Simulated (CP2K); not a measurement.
**P2 (SMILES P#P): Pade/SZV-MOLOPT-SR-GTH (core potential)**

Aim: the vertical electron affinity of P2 at Pade/SZV-MOLOPT-SR-GTH (core potential), from 2 runs. 

The results are computed with CP2K 2026.2.

### Step 1. The molecule

The species is P2 (2 atoms), meant as a singlet with charge 0. SMILES: `P#P`. The bond length is the measured one.

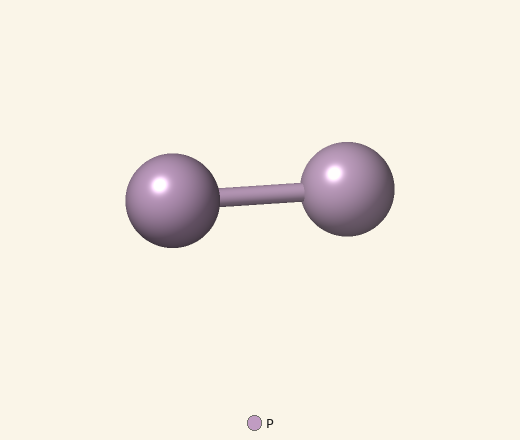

The structure, seen from a chosen angle (phosphorus pink).

### Step 2. The energy at Pade/SZV-MOLOPT-SR-GTH (core potential)

molecule.xyz reads:

```xyz
2

P      0.000000     0.000000     0.000000
P      0.000000     0.000000     1.893400
```

run.inp reads:

```
&GLOBAL
    PROJECT run
    RUN_TYPE ENERGY
    PRINT_LEVEL MEDIUM
&END
&FORCE_EVAL
    METHOD QS
    &DFT
        BASIS_SET_FILE_NAME BASIS_MOLOPT
        POTENTIAL_FILE_NAME GTH_POTENTIALS
        CHARGE 0
        MULTIPLICITY 1
        &QS
            METHOD GPW
            EPS_DEFAULT 1.0E-10
        &END
        &MGRID
            CUTOFF 400
            REL_CUTOFF 50
            NGRIDS 4
        &END
        &POISSON
            PERIODIC NONE
            POISSON_SOLVER WAVELET
        &END
        &SCF
            SCF_GUESS ATOMIC
            EPS_SCF 1.0E-06
            MAX_SCF 30
            &OT ON
                MINIMIZER DIIS
                PRECONDITIONER FULL_ALL
            &END
            &OUTER_SCF
                EPS_SCF 1.0E-06
                MAX_SCF 10
            &END
        &END
        &XC
            &XC_FUNCTIONAL PADE
            &END
        &END
        &PRINT
            &MOMENTS
                PERIODIC F
                REFERENCE COM
                MAX_MOMENT 1
            &END
            &MO_CUBES
                NLUMO 1
                NHOMO -1
                WRITE_CUBE F
            &END
            &HIRSHFELD OFF
            &END
        &END
    &END
    &SUBSYS
        &CELL
            ABC [angstrom] 11.9 11.9 11.9
            PERIODIC NONE
        &END
        &TOPOLOGY
            COORD_FILE_NAME molecule.xyz
            COORD_FILE_FORMAT XYZ
            &CENTER_COORDINATES
            &END
        &END
        &KIND P
            BASIS_SET SZV-MOLOPT-SR-GTH-q5
            POTENTIAL GTH-PADE-q5
        &END
    &END
&END
```

Command:

```
OMP_NUM_THREADS=1 cp2k.psmp -i run.inp -o run.out
```

Standard output, shortened:

```text
CP2K| version string:                                       CP2K version 2026.2
[...]
 GLOBAL| Method name                                                        CP2K
[...]
 GLOBAL| Run type                                                         ENERGY
[...]
 DFT| Spin restricted Kohn-Sham (RKS) calculation                            RKS
 DFT| Multiplicity                                                             1
[...]
 DFT| Charge                                                                   0
[...]
 FUNCTIONAL| PADE:
 QS| Method:                                                                 GPW
[...]
 QS| Density cutoff [a.u.]:                                                200.0
[...]
 QS| Relative density cutoff [a.u.]:                                        25.0
[...]
                             - Atoms:                                          2
[...]
                             - Spherical basis functions:                      8
[...]
 Number of electrons:                                                         10
[...]
     1 OT DIIS     0.15E+00    1.4     0.24905107       -12.9113208431 -1.29E+01
[...]
    12 OT DIIS     0.15E+00    1.1     0.00000013       -13.0451170842 -1.62E-12
  *** SCF run converged in    12 steps ***
[...]
  Overlap energy of the core charge distribution:               0.00000002801532
  Self energy of the core charge distribution:                -32.80171997370677
  Core Hamiltonian energy:                                      7.06447788988456
  Hartree energy:                                              15.86588630109753
  Exchange-correlation energy:                                 -3.17376132949869
  Total energy:                                               -13.04511708420806
[...]
                     Mulliken Population Analysis
 #  Atom  Element  Kind  Atomic population                           Net charge
       1     P        1          5.000000                             -0.000000
       2     P        1          5.000000                              0.000000
 # Total charge                             10.000000                 -0.000000
[...]
  Dipole moment [Debye]
    X= -0.4338381E-08 Y= -0.2864993E-07 Z= -0.2211785E-06  Total=      0.0000002
[...]
 HOMO - LUMO gap [eV] :    3.494259
 ENERGY| Total FORCE_EVAL ( QS ) energy [hartree]            -13.045117084208060
[...]
```

Wall time 15 s (1 thread of Arm Neoverse V2, shared host); peak memory 0.98 GiB.

### Step 3. The doublet anion, same level

molecule.xyz is that of step 2.

qs.inp reads:

```
&FORCE_EVAL
    METHOD QUICKSTEP
    &DFT
        BASIS_SET_FILE_NAME BASIS_MOLOPT
        POTENTIAL_FILE_NAME GTH_POTENTIALS
        CHARGE -1
        MULTIPLICITY 2
        UKS T
        ! Quickstep
        &QS
            METHOD GPW
            EPS_DEFAULT 1.0E-10
        &END QS
        ! real-space grids
        &MGRID
            CUTOFF 400
            REL_CUTOFF 50
            NGRIDS 4
        &END MGRID
        &POISSON
            PERIODIC NONE
            POISSON_SOLVER WAVELET
        &END POISSON
        ! self-consistent field
        &SCF
            SCF_GUESS ATOMIC
            EPS_SCF 1.0E-06
            MAX_SCF 50
            &OT
                MINIMIZER DIIS
                PRECONDITIONER FULL_SINGLE_INVERSE
            &END OT
            &OUTER_SCF
                EPS_SCF 1.0E-06
                MAX_SCF 8
            &END OUTER_SCF
        &END SCF
        &XC
            &XC_FUNCTIONAL PADE
            &END XC_FUNCTIONAL
        &END XC
        ! extra output
        &PRINT
            &MOMENTS
                PERIODIC F
                REFERENCE COM
                MAX_MOMENT 1
            &END MOMENTS
            &MO_CUBES
                NLUMO 1
                NHOMO -1
                WRITE_CUBE F
            &END MO_CUBES
            &HIRSHFELD OFF
            &END HIRSHFELD
        &END PRINT
    &END DFT
    ! structure
    &SUBSYS
        ! vacuum box
        &CELL
            ABC 11.9 11.9 11.9
            PERIODIC NONE
        &END CELL
        &TOPOLOGY
            COORD_FILE_NAME molecule.xyz
            COORD_FILE_FORMAT XYZ
            &CENTER_COORDINATES
            &END CENTER_COORDINATES
        &END TOPOLOGY
        &KIND P
            BASIS_SET SZV-MOLOPT-SR-GTH-q5
            POTENTIAL GTH-PADE-q5
        &END KIND
    &END SUBSYS
&END FORCE_EVAL

&GLOBAL
    PROJECT qs
    RUN_TYPE ENERGY
    PRINT_LEVEL MEDIUM
&END GLOBAL
```

Command:

```
OMP_NUM_THREADS=1 cp2k.psmp -i qs.inp -o qs.out
```

Standard output, shortened:

```text
CP2K| version string:                                       CP2K version 2026.2
[...]
 GLOBAL| Method name                                                        CP2K
[...]
 GLOBAL| Run type                                                         ENERGY
[...]
 DFT| Spin unrestricted (spin-polarized) Kohn-Sham calculation               UKS
 DFT| Multiplicity                                                             2
[...]
 DFT| Charge                                                                  -1
[...]
 FUNCTIONAL| PADE:
 QS| Method:                                                                 GPW
[...]
 QS| Density cutoff [a.u.]:                                                200.0
[...]
 QS| Relative density cutoff [a.u.]:                                        25.0
[...]
                             - Atoms:                                          2
[...]
                             - Spherical basis functions:                      8
[...]
 Number of electrons:                                                          6
[...]
     1 OT DIIS     0.80E-01    1.8     0.06956464       -12.8923819369 -1.29E+01
[...]
    20 OT DIIS     0.80E-01    1.6     0.00000093       -12.9996910485 -9.85E-11
  *** SCF run converged in    20 steps ***
[...]
  Overlap energy of the core charge distribution:               0.00000002801532
  Self energy of the core charge distribution:                -32.80171997370677
  Core Hamiltonian energy:                                      7.96569921239650
  Hartree energy:                                              15.42483302475438
  Exchange-correlation energy:                                 -3.58850333996189
  Total energy:                                               -12.99969104850246
[...]
                     Mulliken Population Analysis
 #  Atom  Element  Kind  Atomic population (alpha,beta) Net charge  Spin moment
       1     P        1         2.999999     2.500001    -0.500000     0.499999
       2     P        1         3.000001     2.499999    -0.500000     0.500001
 # Total charge and spin        6.000000     5.000000    -1.000000     1.000000
[...]
  Dipole moment [Debye]
    X= -0.4652835E-05 Y=  0.3567983E-06 Z=  0.6256625E-06  Total=      0.0000047
[...]
 HOMO - LUMO gap [eV] :    3.350347
 ENERGY| Total FORCE_EVAL ( QS ) energy [hartree]            -12.999691048502456
[...]
```

Wall time 34 s (1 thread of Arm Neoverse V2, shared host); peak memory 1.1 GiB.

### Step 4. What came out

At Pade/SZV-MOLOPT-SR-GTH (core potential):

| quantity | value |
| --- | --- |
| singlet P2: total energy | -13.04512 Eh |
| singlet P2: dipole moment | 0.00 D |
| singlet P2: HOMO energy | -6.44 eV |
| singlet P2: LUMO energy | -2.95 eV |
| singlet P2: HOMO–LUMO gap | 3.49 eV |
| doublet anion: total energy | -12.99969 Eh |
| doublet anion: HOMO energy (highest over α and β) | 5.46 eV |
| doublet anion: ⟨S²⟩ | 0.750 |
| vertical electron affinity (to the doublet anion) | -1.236 eV |

The anion lies 1.24 eV (29 kcal/mol) above the neutral: the electron isn't bound at this level, and such a value depends on the basis. Without diffuse functions anions come out too high. In a minimal basis such a difference can be off by several eV, whatever the method. The HOMO (doublet anion) lies at positive energy, 5.46 eV; only total energies tell whether the electron is bound.
